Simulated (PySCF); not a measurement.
# Run report: C3H3N3, excited-state calculation

C3H3N3 (1,3,5-Triazine), SMILES c1ncncn1, computed with TDDFT CAM-B3LYP/def2-SVPD, vertical, gas phase, core orbitals frozen in the response (PySCF 2.14.0).

The geometry comes from this level: PBE0-D3(BJ)/def2-SVP.

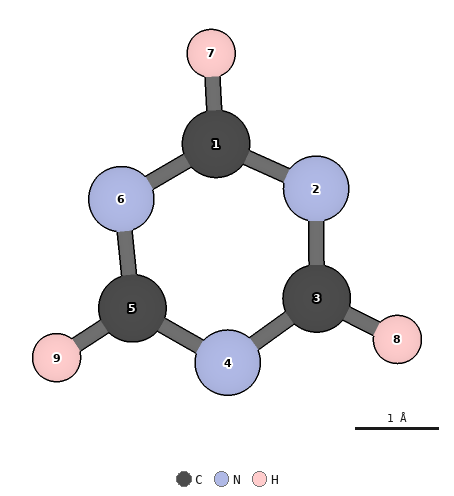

**Figure 1.** The structure as given in the input (ball-and-stick view, seen at a tilt; atoms are numbered from 1 in the order of the input). Bond lengths as drawn: C–H 1.10 Å and C–N 1.33 Å.

The input
```
{"job": {"kind": "uv", "xc": "CAM-B3LYP", "basis": "def2-SVPD", "ip": true}, "charge": 0, "multiplicity": 1}
C      1.208762    -0.394906    -0.256558
N      0.212039    -1.233935    -0.521308
C     -0.992651    -0.780717    -0.188740
N     -1.247472     0.401599     0.363436
C     -0.172108     1.152835     0.578557
N      1.079800     0.809476     0.291364
H      2.223912    -0.724628    -0.511058
H     -1.848638    -1.438424    -0.386053
H     -0.330897     2.139273     1.031949
```

The first line tells a small driver script what to run in PySCF; the rest is the geometry in Å.

Run on 1 CPU thread, shared host.

Run as:
```bash
OMP_NUM_THREADS=1 python <driver script> task.json out
```

The program's output
```
coarse grid: 8304 points
cycle   1  E = -279.9280150751  dE =  1.246e+00  |g| = 5.332e-01  |ddm| = 5.323e+00
cycle   2  E = -279.9244920770  dE =  3.523e-03  |g| = 6.066e-01  |ddm| = 2.169e+00
cycle   3  E = -279.9962993307  dE = -7.181e-02  |g| = 3.564e-02  |ddm| = 1.140e+00
cycle   4  E = -279.9966158378  dE = -3.165e-04  |g| = 1.902e-02  |ddm| = 1.217e-01
cycle   5  E = -279.9966996240  dE = -8.379e-05  |g| = 3.910e-03  |ddm| = 4.200e-02
cycle   6  E = -279.9967048123  dE = -5.188e-06  |g| = 1.290e-03  |ddm| = 1.137e-02
final grid: 82720 points
cycle   7  E = -280.0395913024  dE = -2.038e-05  |g| = 1.736e-03  |ddm| = 5.019e-02
cycle   8  E = -280.0395916056  dE = -3.032e-07  |g| = 1.611e-03  |ddm| = 9.258e-03
cycle   9  E = -280.0395921292  dE = -5.236e-07  |g| = 2.143e-04  |ddm| = 3.106e-03
cycle  10  E = -280.0395921396  dE = -1.044e-08  |g| = 1.336e-04  |ddm| = 6.799e-04
cycle  11  E = -280.0395921434  dE = -3.792e-09  |g| = 1.708e-05  |ddm| = 2.088e-04
cycle  12  E = -280.0395921435  dE = -6.298e-11  |g| = 1.297e-05  |ddm| = 5.261e-05
```

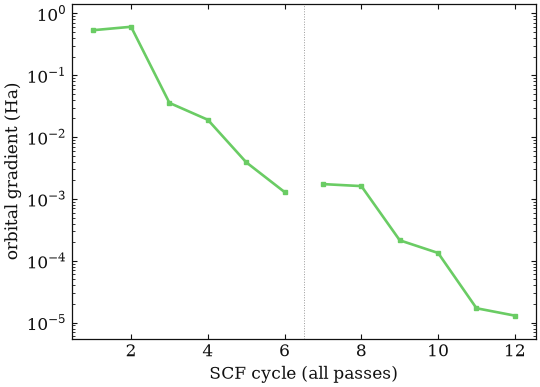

**Figure 2.** Convergence of the self-consistent field: orbital gradient against the SCF cycle. The dotted line marks the change from a coarse to the final integration grid. The first 6 cycles use a coarse grid, the final grid takes over at cycle 7, and the field converges after 12 cycles in all.

```
converged SCF energy = -280.0395921435

Static polarisability (au): isotropic 50.013, principal 31.796 59.118 59.126

Singlet excitations
state   eV       nm        f      main configurations
  1   4.7434    261.4   0.00000   H->L 0.44, H-1->L+1 0.42
  2   4.8342    256.5   0.00000   H-1->L+1 0.43, H->L 0.42
  3   4.8342    256.5   0.00000   H->L+1 0.44, H-1->L 0.41
  4   4.8647    254.9   0.01494   H-1->L 0.43, H->L+1 0.42
  5   6.3396    195.6   0.00000   H-3->L 0.39, H-2->L+1 0.39, H-2->L 0.10
  6   7.2403    171.2   0.00000   H-2->L 0.39, H-3->L+1 0.38, H-2->L+1 0.10
  7   7.6867    161.3   0.00002   H-4->L 0.91
  8   7.6875    161.3   0.00002   H-4->L+1 0.91
  9   7.8965    157.0   0.01789   H->L+2 0.80
 10   7.8978    157.0   0.01841   H-1->L+2 0.80

Triplet excitations (Tamm-Dancoff, eV): 4.2156 4.4012 4.4013 4.6401
Vertical ionisation energy (delta-SCF) = 10.5958 eV
Vertical electron affinity (delta-SCF) = -0.3003 eV
```

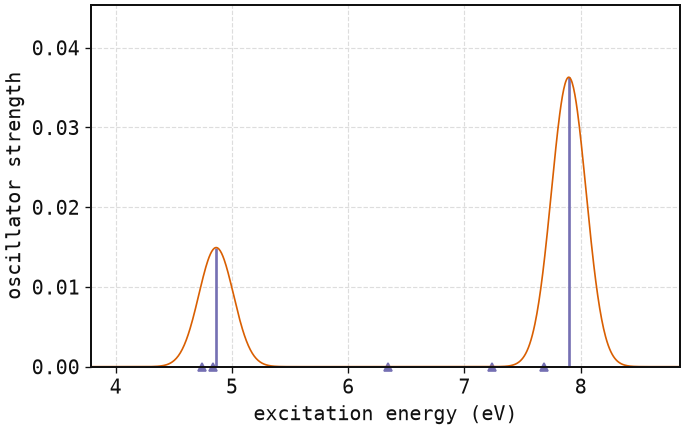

**Figure 3.** Computed excitations as sticks (degenerate states added up, dark ones marked on the axis), with a Gaussian envelope of 0.35 eV full width at half maximum, scaled to the tallest. Of the 10 states the lowest lies at 4.74 eV (f = 0.000); the strongest line is at 7.90 eV, or 157 nm (f = 0.036, summed over 2 states that lie within 0.004 eV).

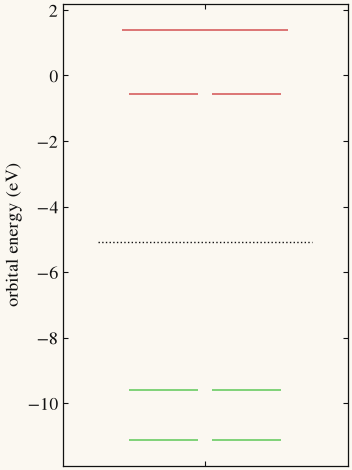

**Figure 4.** Orbital energies near the frontier; the dotted line parts filled from empty levels, and levels within 0.02 eV of each other stand side by side. Highest filled −9.60 eV, lowest empty −0.57 eV, 9.03 eV apart.

Key numbers

```csv
quantity,value
outcome,converged
total energy,−280.039592 hartree
HOMO,−9.60 eV
LUMO,−0.57 eV
dipole moment,0.00 D
mean polarisability,50.01 a.u.
vertical ionisation energy,10.60 eV
vertical electron affinity,−0.30 eV
lowest singlet excitation,4.74 eV
wall time,53 s
peak memory,0.62 GiB
```

Hardware used: one thread of Arm Neoverse V1. The machine was shared with other jobs.
